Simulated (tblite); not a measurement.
C$_{4}$H$_{8}$B$_{2}$: geometry relaxation

System: C$_{4}$H$_{8}$B$_{2}$.
Method: GFN2-xTB geometry optimisation, gas phase (tblite 0.8.0).

It belongs to a series of runs on one base structure; here: constitutional isomer.

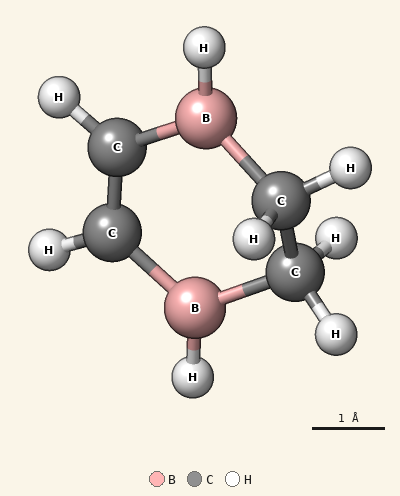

Fig. 1: The input geometry (ball-and-stick view, seen at a tilt).

## Input
```
{"job": {"kind": "relax", "xc": "GFN2-xTB", "basis": "xTB"}, "charge": 0, "multiplicity": 1}
B      0.356600    -1.474500     0.048700
C      1.593000    -0.510600    -0.069000
C      1.471000     0.818000    -0.095500
B      0.042100     1.518000    -0.081400
C     -1.241000     0.568800    -0.273600
C     -1.073100    -0.802900     0.391400
H      0.513600    -2.624700     0.222400
H      2.595700    -0.949600    -0.089500
H      2.350200     1.445600    -0.157900
H     -0.047200     2.673500    -0.249000
H     -1.400800     0.429400    -1.373700
H     -2.137800     1.075600     0.139100
H     -1.886200    -1.480300     0.071900
H     -1.136700    -0.686800     1.494000
```

The first line tells a small driver script what to run in tblite; the rest is the geometry in Å.

Run as:
```bash
OMP_NUM_THREADS=1 python <driver script> task.json out
```

## Log
```
step      E/eV     max force
  0    -409.36043    1.514
  1    -409.45592    0.876
  2    -409.52219    0.617
  3    -409.55744    0.329
  4    -409.56522    0.154
  5    -409.56703    0.126
  6    -409.56941    0.094
  7    -409.57033    0.065
  8    -409.57076    0.057
  9    -409.57101    0.059
 10    -409.57136    0.064
 11    -409.57181    0.071
 12    -409.57234    0.066
 13    -409.57282    0.054
 14    -409.57322    0.053
 15    -409.57366    0.061
 16    -409.57430    0.082
 17    -409.57510    0.079
 18    -409.57579    0.056
 19    -409.57625    0.051
 20    -409.57658    0.046
 21    -409.57684    0.041
 22    -409.57702    0.027
 23    -409.57711    0.023
 24    -409.57717    0.020
 25    -409.57722    0.017
 26    -409.57728    0.017
 27    -409.57732    0.015
 28    -409.57736    0.020
 29    -409.57740    0.021
 30    -409.57746    0.022
 31    -409.57751    0.016
 32    -409.57754    0.012
 33    -409.57756    0.011
 34    -409.57758    0.015
 35    -409.57762    0.022
 36    -409.57767    0.019
 37    -409.57772    0.017
 38    -409.57775    0.017
 39    -409.57781    0.024
 40    -409.57788    0.033
 41    -409.57796    0.027
 42    -409.57800    0.013
 43    -409.57802    0.011
 44    -409.57804    0.012
 45    -409.57806    0.019
 46    -409.57808    0.015
 47    -409.57810    0.007
```

## Trajectory as extended XYZ (Å, eV, eV/Å), 16 of the 48 frames kept, from step=0 to step=47
```
14
Properties=species:S:1:pos:R:3:forces:R:3 step=0 energy=-409.36043
B     0.3566   -1.4745    0.0487   -0.1670   0.6650   1.0850
C     1.5930   -0.5106   -0.0690   -0.1030  -1.1240  -0.0820
C     1.4710    0.8180   -0.0955   -1.1070   1.0230   0.1440
B     0.0421    1.5180   -0.0814    0.3040  -0.8260  -1.0070
C    -1.2410    0.5688   -0.2736    0.1530   0.7850   0.3270
C    -1.0731   -0.8029    0.3914    0.5520  -0.7130  -0.5840
H     0.5136   -2.6247    0.2224   -0.0170   0.0120  -0.2830
H     2.5957   -0.9496   -0.0895   -0.1580   0.1020  -0.1050
H     2.3502    1.4456   -0.1579    0.1830   0.0100   0.0860
H    -0.0472    2.6735   -0.2490   -0.0110   0.0370   0.2550
H    -1.4008    0.4294   -1.3737    0.0590   0.1590   0.8300
H    -2.1378    1.0756    0.1391    0.2050  -0.2950  -0.4160
H    -1.8862   -1.4803    0.0719    0.1190   0.2860   0.3370
H    -1.1367   -0.6868    1.4940   -0.0120  -0.1220  -0.5870
14
Properties=species:S:1:pos:R:3:forces:R:3 step=3 energy=-409.55744
B     0.3560   -1.4557    0.1146    0.2130  -0.1750   0.1800
C     1.5795   -0.5207   -0.0709    0.0260   0.1370   0.1510
C     1.4410    0.8263   -0.0907    0.2330  -0.1410  -0.1420
B     0.0480    1.4956   -0.1445    0.0130   0.2580  -0.1990
C    -1.2240    0.5879   -0.2534    0.0140  -0.2470   0.0920
C    -1.0493   -0.8174    0.3631   -0.1390   0.2430   0.0320
H     0.5108   -2.6180    0.2039   -0.0180   0.0310  -0.0670
H     2.5863   -0.9435   -0.0972   -0.1410   0.0780  -0.0650
H     2.3467    1.4391   -0.1507   -0.1920  -0.1240   0.0690
H    -0.0467    2.6662   -0.2317    0.0130  -0.0710   0.0640
H    -1.3974    0.4412   -1.3259    0.0090   0.0650  -0.0320
H    -2.1331    1.0628    0.1193   -0.0500  -0.0010   0.0500
H    -1.8831   -1.4675    0.0884   -0.0290   0.0100  -0.0550
H    -1.1355   -0.6968    1.4534    0.0470  -0.0640  -0.0780
14
Properties=species:S:1:pos:R:3:forces:R:3 step=6 energy=-409.56941
B     0.3642   -1.4595    0.1344   -0.0700  -0.0010   0.0240
C     1.5784   -0.5189   -0.0578   -0.0210  -0.0270   0.0510
C     1.4422    0.8233   -0.1022   -0.0810   0.0270  -0.0390
B     0.0506    1.5014   -0.1638   -0.0360  -0.0350  -0.0060
C    -1.2221    0.5841   -0.2494   -0.0050   0.0710  -0.0420
C    -1.0501   -0.8135    0.3620    0.0380  -0.0650   0.0060
H     0.5103   -2.6199    0.1976    0.0130  -0.0510  -0.0070
H     2.5794   -0.9383   -0.1026    0.0550  -0.0020   0.0140
H     2.3397    1.4330   -0.1459    0.0580   0.0180  -0.0280
H    -0.0460    2.6668   -0.2261    0.0060   0.0590  -0.0010
H    -1.3961    0.4474   -1.3244   -0.0030   0.0190  -0.0200
H    -2.1345    1.0601    0.1222    0.0290  -0.0220   0.0380
H    -1.8843   -1.4643    0.0843    0.0180   0.0240  -0.0460
H    -1.1324   -0.7022    1.4496   -0.0020  -0.0150   0.0570
14
Properties=species:S:1:pos:R:3:forces:R:3 step=9 energy=-409.57101
B     0.3627   -1.4622    0.1393    0.0160  -0.0140  -0.0020
C     1.5773   -0.5194   -0.0504   -0.0010   0.0050  -0.0120
C     1.4392    0.8234   -0.1084    0.0110  -0.0070   0.0190
B     0.0486    1.5030   -0.1675    0.0020   0.0230   0.0040
C    -1.2223    0.5857   -0.2514    0.0100  -0.0170   0.0150
C    -1.0492   -0.8148    0.3634   -0.0020   0.0210  -0.0060
H     0.5112   -2.6246    0.1958   -0.0010  -0.0060  -0.0020
H     2.5811   -0.9365   -0.1018   -0.0060   0.0140   0.0490
H     2.3408    1.4320   -0.1479   -0.0160  -0.0160  -0.0540
H    -0.0452    2.6712   -0.2252    0.0030   0.0020  -0.0010
H    -1.3965    0.4503   -1.3272   -0.0170   0.0050   0.0160
H    -2.1329    1.0582    0.1270    0.0090  -0.0080   0.0140
H    -1.8833   -1.4620    0.0787    0.0100   0.0090  -0.0150
H    -1.1320   -0.7048    1.4533   -0.0190  -0.0100  -0.0230
14
Properties=species:S:1:pos:R:3:forces:R:3 step=13 energy=-409.57282
B     0.3644   -1.4682    0.1442    0.0220   0.0290  -0.0170
C     1.5754   -0.5198   -0.0440    0.0170   0.0050   0.0450
C     1.4359    0.8226   -0.1110    0.0150  -0.0040  -0.0520
B     0.0479    1.5090   -0.1696    0.0340  -0.0260   0.0110
C    -1.2191    0.5868   -0.2490   -0.0090   0.0180   0.0170
C    -1.0459   -0.8146    0.3614   -0.0010  -0.0290  -0.0160
H     0.5121   -2.6323    0.1930   -0.0060   0.0350   0.0030
H     2.5827   -0.9299   -0.0818   -0.0110  -0.0060   0.0140
H     2.3390    1.4263   -0.1714   -0.0030   0.0070  -0.0100
H    -0.0433    2.6782   -0.2250   -0.0020  -0.0260  -0.0020
H    -1.4036    0.4558   -1.3236   -0.0040  -0.0010   0.0140
H    -2.1276    1.0534    0.1386   -0.0230   0.0270   0.0160
H    -1.8788   -1.4564    0.0654   -0.0190  -0.0320  -0.0120
H    -1.1395   -0.7114    1.4507   -0.0100   0.0000  -0.0110
14
Properties=species:S:1:pos:R:3:forces:R:3 step=16 energy=-409.57430
B     0.3686   -1.4679    0.1456   -0.0770   0.0190   0.0220
C     1.5772   -0.5188   -0.0316    0.0090   0.0030   0.0060
C     1.4367    0.8213   -0.1217   -0.0010   0.0150  -0.0190
B     0.0518    1.5096   -0.1697   -0.0660  -0.0330  -0.0200
C    -1.2184    0.5895   -0.2434   -0.0290  -0.0070  -0.0010
C    -1.0448   -0.8178    0.3567   -0.0370   0.0130  -0.0040
H     0.5118   -2.6319    0.1911    0.0130   0.0150  -0.0040
H     2.5832   -0.9261   -0.0620    0.0650  -0.0400   0.0110
H     2.3375    1.4233   -0.1934    0.0590   0.0410  -0.0090
H    -0.0419    2.6785   -0.2249    0.0100  -0.0210   0.0080
H    -1.4103    0.4605   -1.3172    0.0050   0.0210   0.0150
H    -2.1268    1.0545    0.1507    0.0250   0.0130   0.0050
H    -1.8778   -1.4577    0.0524    0.0210  -0.0180  -0.0060
H    -1.1476   -0.7173    1.4453    0.0040  -0.0240  -0.0020
14
Properties=species:S:1:pos:R:3:forces:R:3 step=19 energy=-409.57625
B     0.3678   -1.4641    0.1504    0.0130   0.0100   0.0270
C     1.5821   -0.5165   -0.0124    0.0090   0.0010  -0.0500
C     1.4398    0.8208   -0.1408    0.0230   0.0030   0.0350
B     0.0516    1.5061   -0.1730    0.0070  -0.0030  -0.0370
C    -1.2215    0.5921   -0.2347   -0.0100  -0.0170  -0.0150
C    -1.0487   -0.8209    0.3495   -0.0180   0.0180   0.0230
H     0.5129   -2.6281    0.1875    0.0070   0.0080  -0.0050
H     2.5902   -0.9254   -0.0303   -0.0080  -0.0120   0.0170
H     2.3413    1.4237   -0.2275   -0.0070   0.0040  -0.0060
H    -0.0387    2.6752   -0.2235   -0.0020  -0.0090   0.0120
H    -1.4201    0.4708   -1.3069   -0.0190   0.0290  -0.0320
H    -2.1234    1.0590    0.1701    0.0070   0.0120   0.0060
H    -1.8746   -1.4631    0.0318    0.0070  -0.0070  -0.0030
H    -1.1595   -0.7299    1.4374   -0.0100  -0.0370   0.0280
14
Properties=species:S:1:pos:R:3:forces:R:3 step=22 energy=-409.57702
B     0.3681   -1.4613    0.1548    0.0190   0.0030  -0.0120
C     1.5844   -0.5159   -0.0117   -0.0030  -0.0010   0.0060
C     1.4424    0.8211   -0.1432   -0.0040  -0.0050  -0.0130
B     0.0521    1.5038   -0.1782    0.0240  -0.0020   0.0040
C    -1.2235    0.5919   -0.2341    0.0130   0.0130  -0.0070
C    -1.0512   -0.8209    0.3497    0.0220  -0.0160   0.0030
H     0.5142   -2.6255    0.1861    0.0030   0.0090   0.0080
H     2.5921   -0.9271   -0.0192   -0.0180   0.0000  -0.0050
H     2.3427    1.4250   -0.2380   -0.0090  -0.0020   0.0130
H    -0.0380    2.6730   -0.2217   -0.0040  -0.0010  -0.0020
H    -1.4256    0.4772   -1.3071   -0.0260   0.0020  -0.0040
H    -2.1211    1.0620    0.1764    0.0040   0.0090  -0.0020
H    -1.8726   -1.4657    0.0255    0.0030  -0.0020   0.0030
H    -1.1646   -0.7381    1.4384   -0.0230  -0.0080   0.0080
14
Properties=species:S:1:pos:R:3:forces:R:3 step=25 energy=-409.57722
B     0.3697   -1.4604    0.1553   -0.0140  -0.0050   0.0010
C     1.5850   -0.5156   -0.0100    0.0000   0.0020  -0.0010
C     1.4432    0.8207   -0.1462    0.0000   0.0020  -0.0040
B     0.0539    1.5032   -0.1796   -0.0150   0.0030  -0.0030
C    -1.2230    0.5926   -0.2339   -0.0010  -0.0080   0.0020
C    -1.0505   -0.8219    0.3496   -0.0070   0.0120  -0.0030
H     0.5152   -2.6240    0.1865    0.0080  -0.0070   0.0070
H     2.5915   -0.9276   -0.0148    0.0100  -0.0030  -0.0070
H     2.3425    1.4252   -0.2415    0.0090   0.0020   0.0100
H    -0.0379    2.6722   -0.2215    0.0030   0.0030  -0.0030
H    -1.4305    0.4797   -1.3066   -0.0110  -0.0050   0.0120
H    -2.1194    1.0639    0.1790    0.0160   0.0020   0.0020
H    -1.8711   -1.4667    0.0229    0.0120   0.0010  -0.0030
H    -1.1692   -0.7419    1.4385   -0.0090   0.0010  -0.0110
14
Properties=species:S:1:pos:R:3:forces:R:3 step=28 energy=-409.57736
B     0.3695   -1.4603    0.1556    0.0070   0.0000   0.0070
C     1.5852   -0.5154   -0.0096    0.0020  -0.0020  -0.0100
C     1.4436    0.8208   -0.1481    0.0030   0.0020   0.0110
B     0.0539    1.5032   -0.1810    0.0060   0.0010  -0.0070
C    -1.2225    0.5924   -0.2340   -0.0050   0.0040   0.0020
C    -1.0504   -0.8215    0.3494   -0.0040  -0.0060  -0.0030
H     0.5170   -2.6239    0.1879    0.0010  -0.0020   0.0060
H     2.5918   -0.9282   -0.0138    0.0000   0.0050  -0.0040
H     2.3433    1.4254   -0.2412    0.0010  -0.0030   0.0040
H    -0.0377    2.6723   -0.2217    0.0010   0.0020  -0.0040
H    -1.4356    0.4803   -1.3052   -0.0010  -0.0090   0.0000
H    -2.1162    1.0657    0.1808   -0.0050   0.0060   0.0180
H    -1.8688   -1.4673    0.0209   -0.0070  -0.0070  -0.0160
H    -1.1736   -0.7440    1.4377    0.0010   0.0100  -0.0020
14
Properties=species:S:1:pos:R:3:forces:R:3 step=31 energy=-409.57751
B     0.3700   -1.4604    0.1570    0.0080   0.0050  -0.0020
C     1.5857   -0.5153   -0.0112   -0.0010  -0.0010   0.0030
C     1.4446    0.8212   -0.1482   -0.0040  -0.0030   0.0030
B     0.0544    1.5033   -0.1839    0.0100  -0.0070   0.0040
C    -1.2229    0.5927   -0.2337    0.0020   0.0080  -0.0010
C    -1.0511   -0.8219    0.3485    0.0100  -0.0120  -0.0030
H     0.5195   -2.6242    0.1913   -0.0070   0.0100   0.0080
H     2.5924   -0.9282   -0.0142   -0.0050   0.0050  -0.0060
H     2.3449    1.4252   -0.2393   -0.0040  -0.0020   0.0020
H    -0.0373    2.6727   -0.2231    0.0000  -0.0060  -0.0090
H    -1.4421    0.4790   -1.3034   -0.0010   0.0050  -0.0050
H    -2.1129    1.0689    0.1862   -0.0060  -0.0040   0.0100
H    -1.8670   -1.4691    0.0157   -0.0050   0.0030  -0.0080
H    -1.1787   -0.7444    1.4361    0.0030  -0.0010   0.0030
14
Properties=species:S:1:pos:R:3:forces:R:3 step=34 energy=-409.57758
B     0.3708   -1.4599    0.1575   -0.0080  -0.0010   0.0010
C     1.5859   -0.5153   -0.0109    0.0020   0.0010   0.0000
C     1.4448    0.8210   -0.1483    0.0010   0.0020   0.0030
B     0.0552    1.5028   -0.1844   -0.0110   0.0010   0.0020
C    -1.2231    0.5932   -0.2333   -0.0010  -0.0090   0.0020
C    -1.0509   -0.8227    0.3475   -0.0070   0.0130  -0.0020
H     0.5196   -2.6233    0.1934   -0.0010  -0.0030   0.0070
H     2.5924   -0.9275   -0.0142    0.0060  -0.0020  -0.0040
H     2.3450    1.4249   -0.2393    0.0000   0.0010   0.0010
H    -0.0368    2.6720   -0.2248    0.0020  -0.0030  -0.0080
H    -1.4444    0.4795   -1.3027   -0.0010   0.0120   0.0030
H    -2.1123    1.0694    0.1897    0.0060  -0.0090  -0.0020
H    -1.8668   -1.4694    0.0125    0.0060   0.0060   0.0010
H    -1.1802   -0.7450    1.4351    0.0040  -0.0100  -0.0060
14
Properties=species:S:1:pos:R:3:forces:R:3 step=38 energy=-409.57775
B     0.3714   -1.4589    0.1594    0.0070  -0.0080   0.0000
C     1.5871   -0.5153   -0.0108    0.0020  -0.0020  -0.0030
C     1.4454    0.8209   -0.1467    0.0020   0.0010   0.0000
B     0.0554    1.5014   -0.1859    0.0060   0.0080  -0.0010
C    -1.2234    0.5934   -0.2319   -0.0010   0.0090   0.0060
C    -1.0508   -0.8227    0.3442    0.0020  -0.0090  -0.0040
H     0.5198   -2.6217    0.2032    0.0020  -0.0120   0.0070
H     2.5941   -0.9265   -0.0166    0.0000  -0.0080   0.0010
H     2.3456    1.4246   -0.2378   -0.0010   0.0070   0.0010
H    -0.0351    2.6700   -0.2331   -0.0040   0.0130  -0.0080
H    -1.4531    0.4853   -1.3001    0.0030   0.0090   0.0050
H    -2.1083    1.0683    0.1997   -0.0120   0.0110  -0.0050
H    -1.8642   -1.4685    0.0027   -0.0060  -0.0110   0.0030
H    -1.1844   -0.7507    1.4315    0.0010  -0.0080  -0.0010
14
Properties=species:S:1:pos:R:3:forces:R:3 step=41 energy=-409.57796
B     0.3728   -1.4597    0.1613    0.0080   0.0000  -0.0060
C     1.5890   -0.5158   -0.0125   -0.0100  -0.0040   0.0000
C     1.4466    0.8211   -0.1440   -0.0090  -0.0050  -0.0060
B     0.0559    1.5021   -0.1875    0.0130  -0.0030   0.0030
C    -1.2241    0.5949   -0.2289    0.0030   0.0140   0.0030
C    -1.0510   -0.8237    0.3395    0.0150  -0.0230  -0.0010
H     0.5206   -2.6229    0.2168    0.0030   0.0100   0.0040
H     2.5963   -0.9278   -0.0206   -0.0150   0.0030   0.0020
H     2.3462    1.4263   -0.2342   -0.0040  -0.0020   0.0030
H    -0.0342    2.6706   -0.2450   -0.0030   0.0030  -0.0060
H    -1.4619    0.4945   -1.2960    0.0110   0.0010  -0.0040
H    -2.1062    1.0694    0.2090   -0.0090   0.0130   0.0050
H    -1.8621   -1.4699   -0.0066   -0.0050  -0.0060  -0.0040
H    -1.1885   -0.7594    1.4267    0.0010  -0.0010   0.0080
14
Properties=species:S:1:pos:R:3:forces:R:3 step=44 energy=-409.57804
B     0.3734   -1.4600    0.1608   -0.0080   0.0000  -0.0010
C     1.5888   -0.5161   -0.0131   -0.0050   0.0020  -0.0060
C     1.4464    0.8208   -0.1434   -0.0020   0.0020  -0.0020
B     0.0565    1.5023   -0.1870   -0.0080   0.0020  -0.0010
C    -1.2242    0.5958   -0.2275    0.0000  -0.0060   0.0040
C    -1.0506   -0.8249    0.3381   -0.0080   0.0090   0.0030
H     0.5207   -2.6226    0.2209    0.0080   0.0000   0.0010
H     2.5957   -0.9281   -0.0223   -0.0040   0.0010   0.0030
H     2.3457    1.4266   -0.2326   -0.0010  -0.0050   0.0010
H    -0.0342    2.6707   -0.2492    0.0010  -0.0020  -0.0020
H    -1.4616    0.4974   -1.2951    0.0100   0.0000   0.0030
H    -2.1070    1.0701    0.2108    0.0090   0.0010   0.0000
H    -1.8623   -1.4707   -0.0085    0.0060   0.0010  -0.0020
H    -1.1879   -0.7618    1.4258    0.0020  -0.0050  -0.0010
14
Properties=species:S:1:pos:R:3:forces:R:3 step=47 energy=-409.57810
B     0.3731   -1.4601    0.1608   -0.0020   0.0000   0.0010
C     1.5876   -0.5161   -0.0143    0.0020   0.0020  -0.0020
C     1.4457    0.8209   -0.1438    0.0030   0.0020   0.0000
B     0.0562    1.5025   -0.1876    0.0000   0.0020  -0.0010
C    -1.2241    0.5962   -0.2256    0.0010  -0.0010   0.0010
C    -1.0509   -0.8253    0.3371   -0.0050   0.0040   0.0020
H     0.5228   -2.6222    0.2252    0.0010  -0.0020  -0.0010
H     2.5944   -0.9279   -0.0223    0.0020  -0.0010   0.0000
H     2.3455    1.4259   -0.2317    0.0020   0.0000   0.0000
H    -0.0341    2.6707   -0.2534   -0.0020   0.0010  -0.0010
H    -1.4616    0.5004   -1.2935    0.0020  -0.0020   0.0030
H    -2.1054    1.0716    0.2143    0.0010  -0.0050  -0.0010
H    -1.8610   -1.4713   -0.0124   -0.0030   0.0030   0.0000
H    -1.1890   -0.7656    1.4249   -0.0040  -0.0030  -0.0010
```

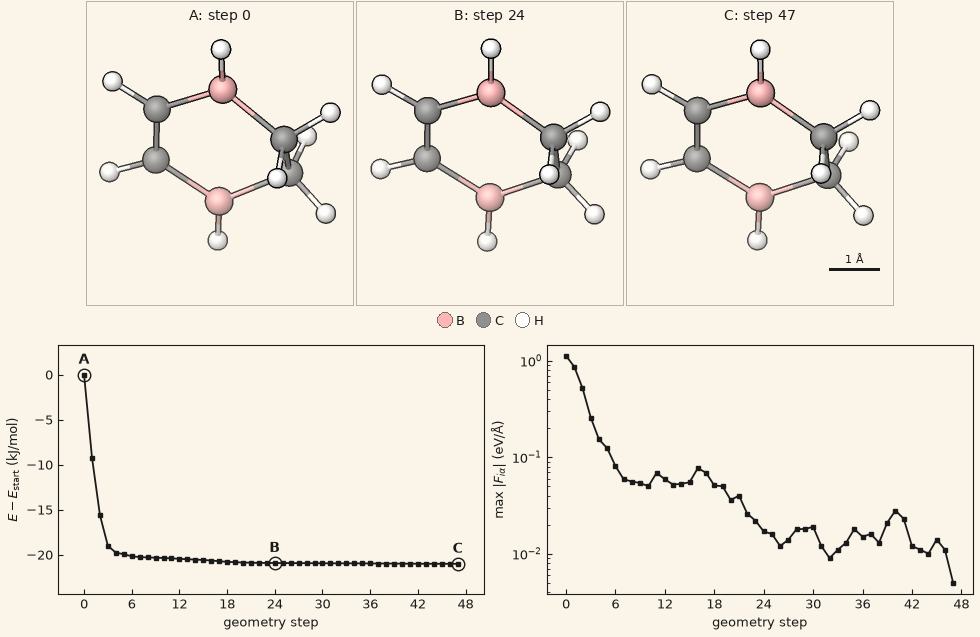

Fig. 2: Frames of the relaxation (ball-and-stick view, seen at a tilt) above the curves, on which the letters mark them (steps are counted from 0).

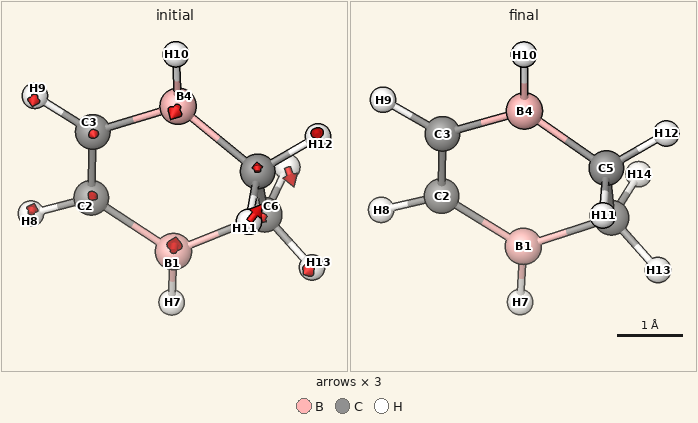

Fig. 3: Before (left) and after (right) the relaxation, at one scale (ball-and-stick view, seen at a tilt). The red arrows give the displacements, magnified 3 times. The largest move after the best rigid fit is that of H11, 0.12 Å. By element the largest moves are H 0.12 Å, B 0.11 Å, C 0.06 Å. Among the contacts that change: B1–C6 1.616 → 1.569 Å, C3–B4 1.591 → 1.548 Å, B4–C5 1.608 → 1.569 Å, B1–C2 1.572 → 1.548 Å. Among the angles that change: B4–C5–H12 109.3° → 113.4°, B1–C6–H13 109.6° → 113.4°, B1–C6–C5 112.1° → 115.8°. The energy falls by 21.0 kJ/mol in 47 geometry steps. Largest force component: 1.1 eV/Å at the start, 0.005 eV/Å at the end. (Atoms are counted from 1 in the order of the input.)

## Summary

| quantity | value |
| --- | --- |
| outcome | converged |
| total energy | −409.5781 eV |
| hardware | 1 CPU thread, shared host |
| peak memory | 0.18 GiB |

Time and hardware: the GFN2-xTB geometry optimisation behind this (14 atoms in its input) needed 0.36 s on one thread of Arm Neoverse N1. The machine was shared with other jobs, which can slow a run.
